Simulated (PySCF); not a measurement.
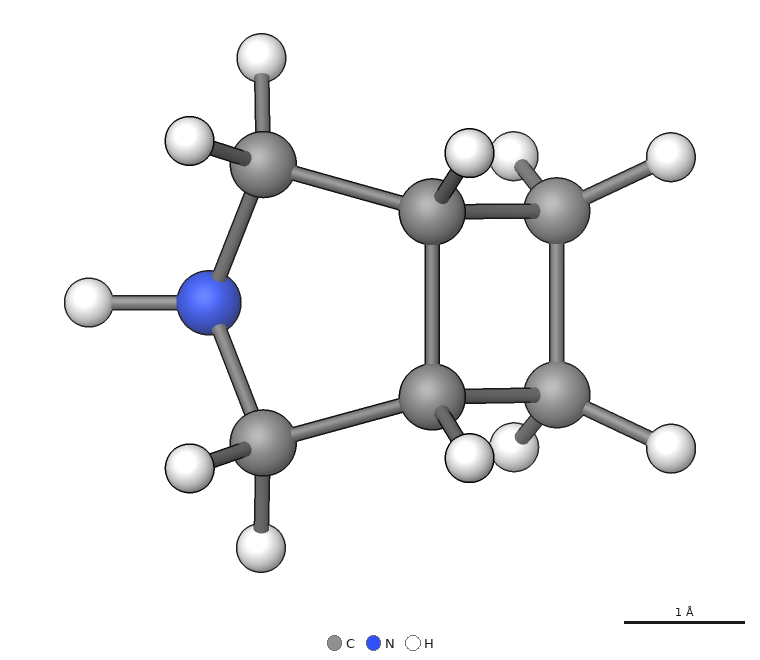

Rendered structure (ball-and-stick style). Every bond is drawn as one stick, whatever its order.

The computed structure is the end point of a GFN2-xTB optimisation. No frequency run is at hand to confirm it as a minimum.

> Count the atoms of each element.

C6H11N, 18 atoms: 6 carbon, 11 hydrogen and 1 nitrogen.

> How many sets of symmetry-equivalent atoms are there?

10: 2 C, 2 C, 2 C, 1 N, 2 H, 2 H, 2 H, 2 H, 2 H, 1 H.

> How many bonds of each kind are drawn?

10 C–H, 6 C–C, 2 C–N, 1 N–H.

> Which point group does it belong to?

Cs.

> Name functional groups in it.

Among them: secondary amine.

More results for the same structure follow; atom numbers are the same in all pictures, views and colours differ.

## Geometry

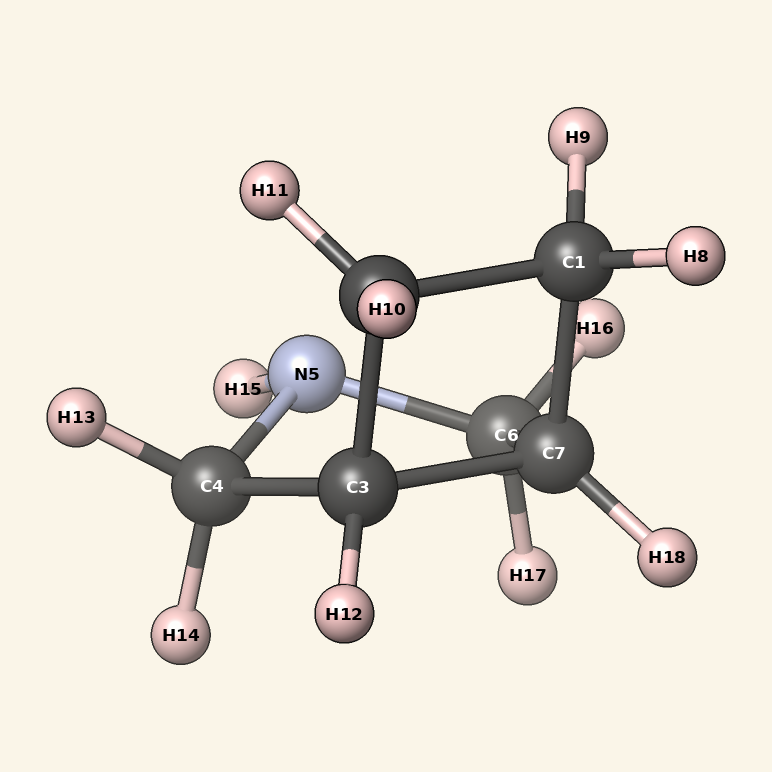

C6 lies behind C7. The molecule seen a little off the C7–C6 bond, C7 in front. Atoms fade into the background with distance from the viewer. No frequency run is at hand to confirm it as a minimum.

> What is the torsion angle C1–C7–C6–N5? The sign is positive where the front bond must turn clockwise to cover the back bond.

−72°, synclinal (gauche).

## Spin–spin coupling

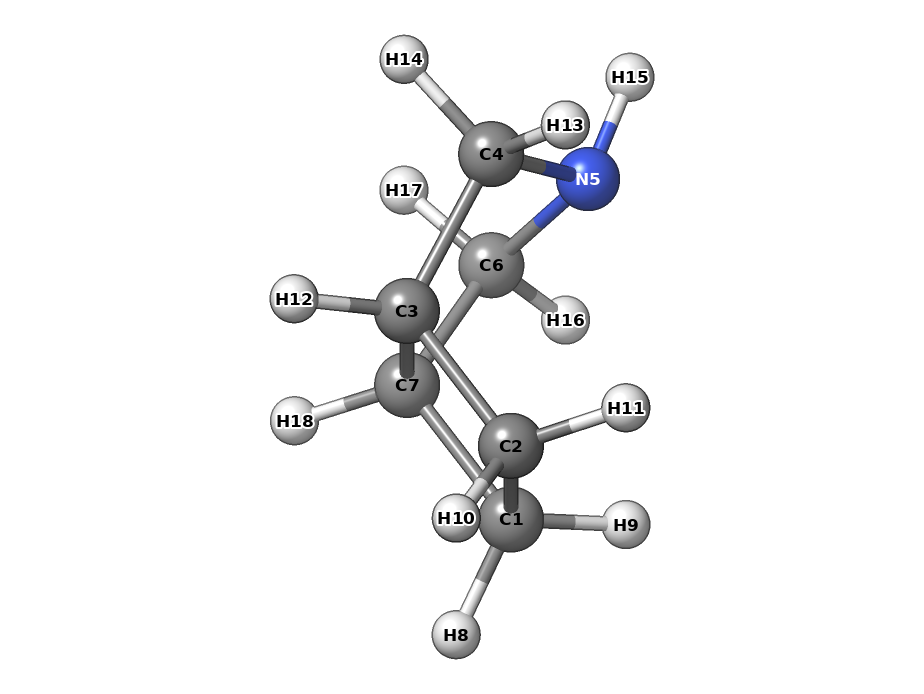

No frequency run is at hand to confirm it as a minimum. Level of theory: B3LYP/pcJ-1 indirect spin-spin coupling, non-relativistic, gas phase (PySCF 2.14.0). Isotopes: 13C, 1H, 15N.

Give the spin–spin coupling constants of these pairs, with the number of bonds between them: N5/C6, N5/H15, N5/H16, N5/H18.

```tsv
pair	bonds apart	J (Hz)
N5, C6	1	−4.3
N5, H15	1	−70.8
N5, H16	2	−5.6
N5, H18	3	−4.3
```

## Electronic properties

No frequency run is at hand to confirm it as a minimum. Level of theory: B3LYP/pcJ-1, gas phase (PySCF 2.14.0).

> What is the dipole moment?

1.04 D.

> Estimate the HOMO–LUMO gap.

7.07 eV.

> Estimate the HOMO energy (Kohn–Sham orbital).

−6.04 eV.

## Quadrupole coupling

No frequency run is at hand to confirm it as a minimum. Electric field gradients from the ground-state density, B3LYP/pcJ-1 (PySCF 2.14.0), non-relativistic apart from any core potentials.

Give the largest field-gradient component, the quadrupole coupling constant and the asymmetry for 14N at N5 (Q = 20.44 mb), 2H at H8 (Q = 2.86 mb), 2H at H9 (Q = 2.86 mb), 2H at H12 (Q = 2.86 mb), 2H at H13 (Q = 2.86 mb).

```json
{"atom": "N5", "V_zz (a.u.)": "−1.245", "e²qQ/h (MHz)": "−5.98", "η": "0.08"}
{"atom": "H8", "V_zz (a.u.)": "0.304", "e²qQ/h (MHz)": "0.205", "η": "0.00"}
{"atom": "H9", "V_zz (a.u.)": "0.304", "e²qQ/h (MHz)": "0.204", "η": "0.02"}
{"atom": "H12", "V_zz (a.u.)": "0.302", "e²qQ/h (MHz)": "0.203", "η": "0.02"}
{"atom": "H13", "V_zz (a.u.)": "0.292", "e²qQ/h (MHz)": "0.196", "η": "0.02"}
```

The B3LYP/pcJ-1 indirect spin-spin coupling run behind this (18 atoms in its input) took 61 s of wall time on one thread (processor not recorded).
